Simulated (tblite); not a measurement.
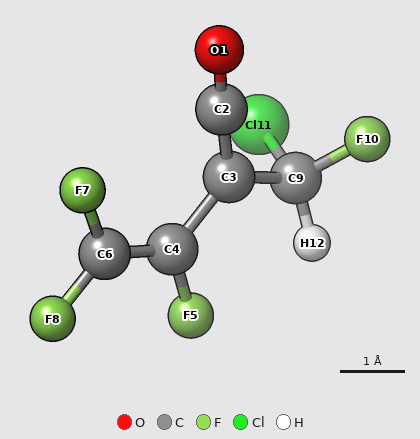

Figure 1. The input geometry (ball-and-stick view, seen at a tilt; atoms are numbered from 1 in the order of the input). Bond lengths as drawn: C–C 1.32 to 1.51 Å, C–Cl 1.80 Å, C–F 1.32 to 1.35 Å, C–H 1.10 Å and C–O 1.15 Å.

C₅HClF₄O: molecular dynamics (part 1 of 3)

The run: molecular dynamics of C₅HClF₄O. Method and program: GFN2-xTB Langevin dynamics, gas phase (tblite 0.8.0).

### Input file
```
{"job": {"kind": "md", "xc": "GFN2-xTB", "basis": "xTB", "temperature": 400, "steps": 2000, "every": 50}, "charge": 0, "multiplicity": 1}
O     -0.712757     2.632902    -0.192233
C     -0.526626     1.502146    -0.115920
C     -0.388374     0.193868    -0.056879
C      0.900139    -0.473987    -0.193727
F      0.872741    -1.814580    -0.194243
C      2.075499     0.146850    -0.323023
F      2.173595     1.474271    -0.330519
F      3.253485    -0.432014    -0.463234
C     -1.593336    -0.656864     0.251373
F     -2.707412    -0.162211    -0.335544
Cl    -1.891802    -0.725733     2.026109
H     -1.453952    -1.685335    -0.098187
```

The first line tells a small driver script what to run in tblite; the rest is the geometry in Å.

Launch command:
```bash
OMP_NUM_THREADS=1 python <driver script> task.json out
```

### The program's output
```
t/fs     T/K      E/eV
    0.0   348.7  -1052.71467
   25.0   344.8  -1052.45201
   50.0   384.6  -1052.31520
   75.0   335.6  -1052.35108
  100.0   262.3  -1052.39755
  125.0   241.0  -1052.35232
  150.0   282.5  -1052.31029
  175.0   370.2  -1052.18580
  200.0   389.2  -1052.28083
  225.0   361.1  -1052.26908
  250.0   230.9  -1052.18175
  275.0   336.5  -1052.17694
  300.0   321.8  -1052.04175
  325.0   483.6  -1052.19321
  350.0   358.0  -1052.18042
  375.0   480.0  -1052.40578
  400.0   414.5  -1052.11718
  425.0   478.0  -1051.95600
  450.0   454.4  -1051.91427
  475.0   555.0  -1052.10302
  500.0   567.2  -1052.01229
  525.0   500.9  -1051.75022
  550.0   602.3  -1051.82240
  575.0   635.7  -1052.03661
  600.0   442.6  -1051.87450
  625.0   515.3  -1051.90720
  650.0   390.0  -1051.70917
  675.0   461.4  -1051.85930
  700.0   543.1  -1051.98353
  725.0   495.0  -1051.94505
  750.0   373.9  -1052.04091
  775.0   374.1  -1052.12480
  800.0   343.2  -1052.15887
  825.0   311.3  -1052.06441
  850.0   401.7  -1052.10272
  875.0   435.1  -1052.15265
  900.0   265.6  -1052.19451
  925.0   347.5  -1052.34318
  950.0   361.3  -1052.29224
  975.0   474.3  -1052.29432
 1000.0   305.4  -1052.23084
```

### Trajectory as extended XYZ (Å, eV, eV/Å), 41 frames, from step=0 to step=40
```
12
Properties=species:S:1:pos:R:3:forces:R:3 step=0 time_fs=0.0 energy=-1052.71467 temperature=348.7
O    -0.7128    2.6329   -0.1922    0.0012  -0.0013  -0.0008
C    -0.5266    1.5021   -0.1159   -0.0001   0.0014   0.0060
C    -0.3884    0.1939   -0.0569    0.0026   0.0007   0.0039
C     0.9001   -0.4740   -0.1937    0.0011  -0.0010  -0.0072
F     0.8727   -1.8146   -0.1942   -0.0025   0.0010   0.0033
C     2.0755    0.1468   -0.3230   -0.0013   0.0014   0.0007
F     2.1736    1.4743   -0.3305    0.0013  -0.0019  -0.0028
F     3.2535   -0.4320   -0.4632   -0.0032   0.0023   0.0024
C    -1.5933   -0.6569    0.2514   -0.0025  -0.0045   0.0004
F    -2.7074   -0.1622   -0.3355    0.0009   0.0000   0.0045
Cl   -1.8918   -0.7257    2.0261    0.0006   0.0048  -0.0086
H    -1.4540   -1.6853   -0.0982    0.0018  -0.0031  -0.0017
12
Properties=species:S:1:pos:R:3:forces:R:3 step=1 time_fs=25.0 energy=-1052.45201 temperature=344.8
O    -0.7418    2.7209   -0.1221   -0.2660   0.5124  -0.1835
C    -0.5797    1.5901   -0.1254    1.0620  -2.3912   0.3701
C    -0.3750    0.2621   -0.0524    0.1897   0.3748   0.0406
C     0.9223   -0.4817   -0.1099    0.0713   1.7741  -0.5284
F     0.9453   -1.7879   -0.0713   -0.6596  -1.3749   0.3548
C     2.0938    0.1270   -0.3487   -0.5423  -0.8212   0.2673
F     2.0622    1.4166   -0.5139    0.5849   1.6482  -0.1526
F     3.3130   -0.3936   -0.3889   -0.3468   0.1151  -0.0488
C    -1.5631   -0.6276    0.2190   -0.2222   0.6387   0.1661
F    -2.6971   -0.0880   -0.2832   -0.1062  -0.0109  -0.4390
Cl   -1.9030   -0.8152    1.9622    0.1951  -0.0454   0.4936
H    -1.4297   -1.6235   -0.1718    0.0402  -0.4196  -0.3401
12
Properties=species:S:1:pos:R:3:forces:R:3 step=2 time_fs=50.0 energy=-1052.31520 temperature=384.6
O    -0.8459    2.6777   -0.1025    1.0118  -0.7314   0.4164
C    -0.4239    1.6038    0.0406   -1.9027   0.7625  -0.5857
C    -0.3765    0.2839   -0.0014    0.8670   0.5420  -0.1159
C     0.8792   -0.4263   -0.1140    0.1101   1.6329  -0.0571
F     0.8606   -1.7098    0.1403    0.2370  -1.0033  -0.0074
C     2.0018    0.2378   -0.4304    0.8682  -1.1889   0.7272
F     2.0811    1.5545   -0.6084    0.0340  -0.4547  -0.0352
F     3.1915   -0.3930   -0.3042   -0.3701   0.7959  -0.4838
C    -1.5794   -0.5555    0.1816   -0.8873   1.0423   0.8668
F    -2.7045    0.0527   -0.2401   -0.2975   0.3305  -0.5442
Cl   -1.9329   -0.8821    1.9139    0.2878  -0.3377   0.1848
H    -1.4601   -1.4310   -0.3962    0.0417  -1.3901  -0.3659
12
Properties=species:S:1:pos:R:3:forces:R:3 step=3 time_fs=75.0 energy=-1052.35108 temperature=335.6
O    -0.8485    2.7841   -0.0718   -0.1815  -1.1117   0.2698
C    -0.7283    1.6353    0.0405    1.0130   0.8882  -0.4619
C    -0.4871    0.3362    0.0101    0.6584   1.0163   0.2173
C     0.8371   -0.3204    0.0155   -1.5292   1.2654  -0.1376
F     0.7203   -1.5875    0.3160    0.4838  -1.3741   0.1484
C     1.9708    0.2400   -0.3701    1.8193  -0.8351   0.4365
F     2.1442    1.5161   -0.5957   -0.1585   0.6009  -0.2664
F     3.1819   -0.3828   -0.3295   -0.9961   0.3556  -0.1248
C    -1.6883   -0.5449    0.1611    0.5378   0.6276  -0.8883
F    -2.7145    0.1732   -0.3723   -0.7208  -0.4020   0.3838
Cl   -1.8968   -0.9649    1.8462   -0.5045  -0.2436   0.3445
H    -1.5086   -1.3888   -0.4927   -0.4218  -0.7875   0.0788
12
Properties=species:S:1:pos:R:3:forces:R:3 step=4 time_fs=100.0 energy=-1052.39755 temperature=262.3
O    -0.9852    2.8667   -0.0326    0.3507  -0.4638  -0.4534
C    -0.6854    1.7536   -0.1290   -0.3437  -0.1919   0.8046
C    -0.5244    0.4449   -0.0105    0.3867   0.1930  -0.0421
C     0.7752   -0.2527    0.0455   -0.3012   0.5123   0.0226
F     0.7283   -1.5175    0.4537   -0.1241  -0.5405  -0.0644
C     1.9790    0.2794   -0.1937   -0.4255  -1.4089  -0.0062
F     2.1240    1.5051   -0.5665    0.2556   1.7657  -0.5023
F     3.1099   -0.4017   -0.3171    0.0239  -0.0262   0.3143
C    -1.7620   -0.4588    0.0153    1.0670   0.5131   0.3110
F    -2.8276    0.2516   -0.4083   -0.0384  -0.5765   0.3106
Cl   -1.9476   -1.0529    1.7670   -0.2518   0.2788  -1.0924
H    -1.5394   -1.2984   -0.6662   -0.5991  -0.0552   0.3978
12
Properties=species:S:1:pos:R:3:forces:R:3 step=5 time_fs=125.0 energy=-1052.35232 temperature=241.0
O    -1.1167    2.8534   -0.1135   -0.2645   1.3072  -0.1200
C    -0.7676    1.7731   -0.0328    0.6436  -1.6815   0.0983
C    -0.5286    0.4705   -0.0145    0.5407   1.1383   0.4641
C     0.7754   -0.1957    0.1422    0.6882   0.9141  -0.8735
F     0.6989   -1.4681    0.5433    0.1774  -0.0565  -0.1148
C     1.9866    0.3258   -0.2452   -1.8991  -3.0800   1.1214
F     2.0957    1.5562   -0.6111    0.7141   1.2354  -0.5276
F     3.0721   -0.4789   -0.2677   -0.3314   1.1439   0.0176
C    -1.7697   -0.3627    0.0259    1.1062  -1.9412  -0.4134
F    -2.8529    0.2735   -0.3729   -0.7414   0.5152  -0.4011
Cl   -2.0689   -1.0288    1.6583   -0.1098  -0.0069   0.3183
H    -1.5653   -1.2512   -0.6458   -0.5240   0.5120   0.4308
12
Properties=species:S:1:pos:R:3:forces:R:3 step=6 time_fs=150.0 energy=-1052.31029 temperature=282.5
O    -1.1698    2.8536   -0.2333    1.0255  -1.9874   0.8291
C    -0.7873    1.7719    0.0167   -1.1564   2.6324  -0.9940
C    -0.5709    0.4898    0.1079    1.9136  -0.3509  -0.0955
C     0.7287   -0.2018    0.1763    0.0622   0.7530  -0.1747
F     0.6455   -1.4628    0.6149    0.2493  -0.0643  -0.1707
C     1.8972    0.2830   -0.2754    0.5857  -1.8831   0.8997
F     2.1431    1.5018   -0.6345   -0.0544   0.9330  -0.4126
F     3.0454   -0.4449   -0.2297   -0.8633   0.5641  -0.0581
C    -1.6999   -0.4294    0.0365   -2.1360  -0.3438  -0.1694
F    -2.8096    0.3001   -0.4050    0.6386  -0.8879  -0.2637
Cl   -2.2054   -1.0340    1.6269   -0.0103  -0.2204   0.5851
H    -1.5206   -1.3514   -0.5726   -0.2545   0.8553   0.0249
12
Properties=species:S:1:pos:R:3:forces:R:3 step=7 time_fs=175.0 energy=-1052.18580 temperature=370.2
O    -1.1786    2.8465   -0.1883   -0.2273   1.2513  -0.2616
C    -0.7965    1.7823   -0.0683    0.2763  -0.9458   0.5998
C    -0.5423    0.5385    0.2674   -0.7120  -0.8144  -0.8673
C     0.7129   -0.2058    0.1949   -1.6168   0.6016   0.7233
F     0.6010   -1.4450    0.6613    0.4591  -0.3629   0.0184
C     1.8566    0.3069   -0.1626    3.6348  -0.5671  -0.4958
F     2.1686    1.4733   -0.7005   -0.7281   0.1100   0.1813
F     3.0309   -0.4096   -0.1056   -1.1341   0.4333  -0.0065
C    -1.7249   -0.4157    0.1302   -1.4291   0.2738  -0.1211
F    -2.8143    0.1806   -0.5483    1.3347  -0.6547   0.8096
Cl   -2.3542   -1.1184    1.6665    0.0316   0.5865   0.1145
H    -1.4580   -1.3366   -0.3766    0.1109   0.0885  -0.6945
12
Properties=species:S:1:pos:R:3:forces:R:3 step=8 time_fs=200.0 energy=-1052.28083 temperature=389.2
O    -1.1248    2.9067   -0.1696   -0.2363   0.6976  -0.1623
C    -0.8861    1.7984   -0.0332    0.5333  -1.4007   0.4848
C    -0.6189    0.5280    0.2147   -1.0278  -1.0927  -0.2503
C     0.6791   -0.1062    0.3373    1.4580  -0.3551  -0.5597
F     0.6686   -1.3888    0.7594   -0.3098   0.1123   0.3214
C     1.8995    0.2936   -0.1013   -0.4737  -0.4816   0.1307
F     2.0317    1.4600   -0.7275    0.4755  -0.0861   0.2062
F     3.0320   -0.4527   -0.0166   -1.1797   1.0538  -0.1216
C    -1.7703   -0.5625    0.1044    0.0481   2.4348   1.1629
F    -2.7905   -0.0113   -0.5747   -0.2728   0.0192  -0.2780
Cl   -2.4331   -1.1457    1.6695    0.1526   0.3714   0.2397
H    -1.4768   -1.4538   -0.3458    0.8328  -1.2730  -1.1737
12
Properties=species:S:1:pos:R:3:forces:R:3 step=9 time_fs=225.0 energy=-1052.26908 temperature=361.1
O    -0.9915    2.7635   -0.1707   -0.5428   1.2568   0.2241
C    -0.9086    1.6640    0.1280    0.3175   2.2190  -0.7458
C    -0.6398    0.4274    0.2159   -1.1604  -3.2770  -0.0512
C     0.6633   -0.1547    0.3121    0.7113  -0.4730   0.3621
F     0.6747   -1.3591    0.9297    0.1845   0.0691  -0.1857
C     1.8235    0.2889   -0.1823   -0.6859   0.1709   0.4366
F     1.9966    1.4656   -0.7619   -0.0454  -0.0082  -0.1194
F     2.9415   -0.3528    0.0081    0.8578  -0.2471  -0.0909
C    -1.7721   -0.5951    0.0911    0.8917  -0.8598   1.2691
F    -2.7599   -0.2159   -0.6656   -1.4658   1.2003  -0.9913
Cl   -2.4879   -1.1338    1.6851    0.1866   0.3741  -0.0150
H    -1.4483   -1.5273   -0.3495    0.7510  -0.4251  -0.0927
12
Properties=species:S:1:pos:R:3:forces:R:3 step=10 time_fs=250.0 energy=-1052.18175 temperature=230.9
O    -0.8473    2.7869   -0.0265   -0.0564   1.1667  -0.2930
C    -0.7840    1.6502   -0.0079   -0.4661  -2.0621   0.7492
C    -0.7270    0.3475    0.2522   -0.3443   0.0045  -0.5463
C     0.6050   -0.2162    0.3539   -0.0934  -1.4959   1.0714
F     0.7146   -1.4206    1.0594   -0.3320   1.2201  -0.8884
C     1.7533    0.2363   -0.1104    1.1340   1.9433  -1.2651
F     1.9640    1.4354   -0.7955   -0.8122  -1.6131   0.9265
F     2.9081   -0.3676   -0.0227    0.3415  -0.2733   0.2259
C    -1.8754   -0.7191    0.0890    2.6536   0.0285   0.0544
F    -2.7536   -0.2617   -0.7621   -1.6755   0.6958  -0.6290
Cl   -2.5240   -1.1663    1.6771   -0.2110   0.0847  -0.1436
H    -1.4326   -1.6149   -0.4299   -0.1383   0.3009   0.7379
12
Properties=species:S:1:pos:R:3:forces:R:3 step=11 time_fs=275.0 energy=-1052.17694 temperature=336.5
O    -0.7923    2.7412    0.0673   -0.4214   0.0615  -0.0072
C    -0.8421    1.5943    0.1464    0.3879   1.2414  -0.0167
C    -0.6653    0.3103    0.2025   -2.2026  -0.5857  -0.0058
C     0.6348   -0.2066    0.4305    0.2414  -2.0377   0.7634
F     0.7039   -1.4222    1.0413   -0.2914   0.0527   0.1066
C     1.7834    0.2056   -0.0443   -1.5060   2.1124  -0.9886
F     1.8295    1.3541   -0.7254    0.3234   0.2287  -0.1079
F     2.8786   -0.4042   -0.0220    2.8269  -1.2329   0.2593
C    -1.7801   -0.7137    0.0373    0.2909  -0.9464  -0.9761
F    -2.7746   -0.2979   -0.8410    0.9774  -0.2187   1.0334
Cl   -2.5579   -1.2192    1.6260    0.4137   0.3602  -0.9158
H    -1.2685   -1.6302   -0.4642   -1.0401   0.9646   0.8553
12
Properties=species:S:1:pos:R:3:forces:R:3 step=12 time_fs=300.0 energy=-1052.04175 temperature=321.8
O    -0.8648    2.7162    0.0878   -0.2662   0.4949   0.4233
C    -0.8406    1.5907    0.2971    0.3060  -1.4945  -0.9475
C    -0.6808    0.2710    0.1727    0.1230   0.4615   0.7942
C     0.6116   -0.3714    0.4356    1.9641   0.7909  -0.5319
F     0.6041   -1.5662    1.0833    0.1601   0.7700  -0.5157
C     1.7827    0.1744   -0.0423   -1.7009   0.1835   0.0022
F     1.6449    1.4074   -0.7025    0.8911  -2.0726   0.9897
F     2.9953   -0.3785   -0.0013   -0.8617   0.8959  -0.1200
C    -1.7466   -0.7807    0.0414    0.3340  -0.0894  -1.5853
F    -2.7669   -0.3517   -0.7884    0.7390  -0.2859  -0.1167
Cl   -2.5259   -1.2138    1.4985   -0.4486  -0.4473   1.4084
H    -1.1816   -1.6780   -0.4033   -1.2398   0.7930   0.1993
12
Properties=species:S:1:pos:R:3:forces:R:3 step=13 time_fs=325.0 energy=-1052.19321 temperature=483.6
O    -1.0211    2.6388    0.2184   -0.1673   1.3174  -0.0826
C    -0.8638    1.5153    0.1711    0.0881  -2.3231   0.2397
C    -0.7293    0.1902    0.2267    0.5431   1.9953  -0.4950
C     0.5736   -0.4299    0.4065    0.3457   0.6211  -0.1689
F     0.6157   -1.5740    1.0265   -0.1588  -1.5775   0.8172
C     1.6805    0.0513   -0.1202    1.0316   1.9214  -0.6468
F     1.6242    1.2505   -0.7371   -0.2761   0.0044  -0.1653
F     2.9636   -0.2188   -0.0233   -0.0368  -0.8445   0.3110
C    -1.7803   -0.7757   -0.0553   -0.5119  -0.7249   1.6311
F    -2.7101   -0.4552   -0.9149   -0.8632   0.6240  -0.9542
Cl   -2.5753   -1.2314    1.5203   -0.5856   0.1580   0.5118
H    -1.3571   -1.7189   -0.2672    0.5913  -1.1716  -0.9981
12
Properties=species:S:1:pos:R:3:forces:R:3 step=14 time_fs=350.0 energy=-1052.18042 temperature=358.0
O    -1.1560    2.6137    0.3485    0.5541  -3.9678  -0.2995
C    -0.9769    1.4378    0.2663   -0.2145   1.7061   0.2647
C    -0.7554    0.1140    0.2297    0.4377   0.8480  -0.4401
C     0.6511   -0.4524    0.3528   -2.9630  -0.1135   0.5313
F     0.6606   -1.6332    1.0050    0.4643   0.4908  -0.1499
C     1.6969    0.1602   -0.1393    1.5462  -0.2023  -0.3898
F     1.6299    1.1854   -0.9610   -0.1174   0.4571   0.0439
F     2.9600   -0.2339   -0.0092   -0.1311  -0.0170   0.0173
C    -1.8581   -0.9265   -0.0554    0.5322   1.4997   0.7617
F    -2.6407   -0.4872   -1.0751   -0.2893  -0.2195   0.8402
Cl   -2.6385   -1.3003    1.5583   -0.4308   0.3477  -0.6372
H    -1.4656   -1.8751   -0.3202    0.6117  -0.8292  -0.5427
12
Properties=species:S:1:pos:R:3:forces:R:3 step=15 time_fs=375.0 energy=-1052.40578 temperature=480.0
O    -1.2745    2.4342    0.4290    0.0304  -0.0212   0.4274
C    -1.0275    1.3106    0.4498   -0.3786   0.7259  -0.7776
C    -0.7317    0.0656    0.1824    0.7128  -0.0838   0.4892
C     0.6618   -0.3725    0.3396   -0.7899  -0.0308  -0.1841
F     0.7797   -1.4958    1.0173    0.3383  -1.0404   0.8819
C     1.7262    0.1627   -0.2253    0.6684  -1.0372   0.2821
F     1.6345    1.1163   -1.0885    0.2705   1.3725  -0.8187
F     2.9600   -0.3263   -0.0971   -0.2071   0.3209  -0.0586
C    -1.7416   -1.0010    0.0048   -0.7191  -0.3783   0.0504
F    -2.6436   -0.5828   -0.9265    0.0702  -0.4045   0.0356
Cl   -2.7025   -1.3697    1.5152    0.2463   0.1355  -0.2282
H    -1.2844   -1.9651   -0.2937   -0.2423   0.4414  -0.0993
12
Properties=species:S:1:pos:R:3:forces:R:3 step=16 time_fs=400.0 energy=-1052.11718 temperature=414.5
O    -1.2817    2.3216    0.6182   -0.7501   2.7944   0.1896
C    -1.0671    1.2505    0.3555    1.2057  -3.2113   0.1596
C    -0.7161   -0.0275    0.2931    1.3685   1.1079   0.0007
C     0.7231   -0.4270    0.3683   -0.5770   1.0205  -0.9226
F     1.0015   -1.4611    1.1747   -0.0515   0.1437  -0.3103
C     1.6937    0.0811   -0.4159    0.9110  -0.3467   1.2390
F     1.7674    1.1519   -1.1860   -0.8746  -0.2081   0.0301
F     2.9511   -0.3227   -0.1981    0.0213  -0.1917  -0.1675
C    -1.6801   -1.0715    0.0713   -1.6508  -2.4854  -0.8030
F    -2.6388   -0.7388   -0.8343    0.1081   0.5191  -0.8597
Cl   -2.7548   -1.4210    1.4888    0.4018  -0.2223   0.5880
H    -1.2708   -2.0602   -0.3430   -0.1123   1.0798   0.8561
12
Properties=species:S:1:pos:R:3:forces:R:3 step=17 time_fs=425.0 energy=-1051.95600 temperature=478.0
O    -1.3156    2.1907    0.7890    0.5810  -0.2700  -0.3775
C    -0.9771    1.1250    0.4930   -1.5608   0.2392   0.5819
C    -0.7720   -0.1579    0.3303    1.2784  -0.1365  -0.7541
C     0.7188   -0.4426    0.2381   -0.8194  -0.0711   0.8430
F     1.0986   -1.3025    1.2120    0.0035  -0.3982  -0.2448
C     1.7466    0.1933   -0.3442    0.1963  -1.1364  -0.6534
F     1.7039    1.0773   -1.3111   -0.4067   0.3789  -0.0936
F     2.9672   -0.3643   -0.3438   -0.3430   0.4686   0.4800
C    -1.8408   -1.2456    0.1574    0.8144  -0.7550  -2.1018
F    -2.6959   -0.9510   -0.9247    0.4052   0.4136   0.9515
Cl   -2.8002   -1.4888    1.5993   -0.0123  -0.0280   0.0531
H    -1.4057   -2.2381   -0.2838   -0.1367   1.2949   1.3156
12
Properties=species:S:1:pos:R:3:forces:R:3 step=18 time_fs=450.0 energy=-1051.91427 temperature=454.4
O    -1.3252    2.0955    0.9251   -0.3148  -1.8975  -0.2996
C    -1.1926    0.9666    0.6583    0.7414   3.1128   0.1903
C    -0.7369   -0.1366    0.1227    0.6508  -2.0618   1.6369
C     0.7610   -0.3972    0.3225   -1.6783  -0.2560  -0.0323
F     1.1907   -1.2345    1.2856   -0.6474  -0.1005   0.0438
C     1.6961    0.0137   -0.5083    1.0536   0.4479  -0.0022
F     1.5440    0.9375   -1.4282    0.0821  -0.1394  -0.2719
F     2.9712   -0.3397   -0.3257   -0.3576   0.3282  -0.3621
C    -1.6888   -1.3198    0.1046   -1.1358  -0.0601  -0.8000
F    -2.5899   -1.0583   -0.9094    0.0113  -0.0230   0.5504
Cl   -2.7863   -1.5789    1.6664    1.2399   0.3261  -1.3187
H    -1.2976   -2.3015   -0.2110    0.3549   0.3234   0.6654
12
Properties=species:S:1:pos:R:3:forces:R:3 step=19 time_fs=475.0 energy=-1052.10302 temperature=555.0
O    -1.4314    1.9451    1.1106   -0.6483   2.1892   0.3216
C    -1.0463    0.9879    0.6458    0.0280  -1.4853   0.2559
C    -0.6586   -0.2395    0.4431   -0.6157  -0.2269  -1.2121
C     0.7436   -0.5091    0.3182    1.2190  -0.4950   1.0166
F     1.1659   -1.2624    1.3952    0.2488   0.0808  -0.7153
C     1.6678   -0.0151   -0.4968    0.4547   0.0196   0.0479
F     1.4459    0.7550   -1.5437   -0.3422   0.0213  -0.0567
F     2.9695   -0.2262   -0.3790   -0.0896  -0.1308   0.0620
C    -1.6336   -1.3741    0.1969    0.3263   0.8070  -1.9661
F    -2.4657   -1.0847   -0.8851   -0.0622   0.4481   0.1567
Cl   -2.5774   -1.6497    1.5444   -1.2509  -0.5631   1.7213
H    -1.1544   -2.2540   -0.1990    0.7322  -0.6647   0.3682
```

The tblite run behind this (12 atoms in its input) took 25 s on one thread of Intel Xeon at 2.7 GHz, with a peak memory of 0.18 GiB. The host was shared with other jobs.
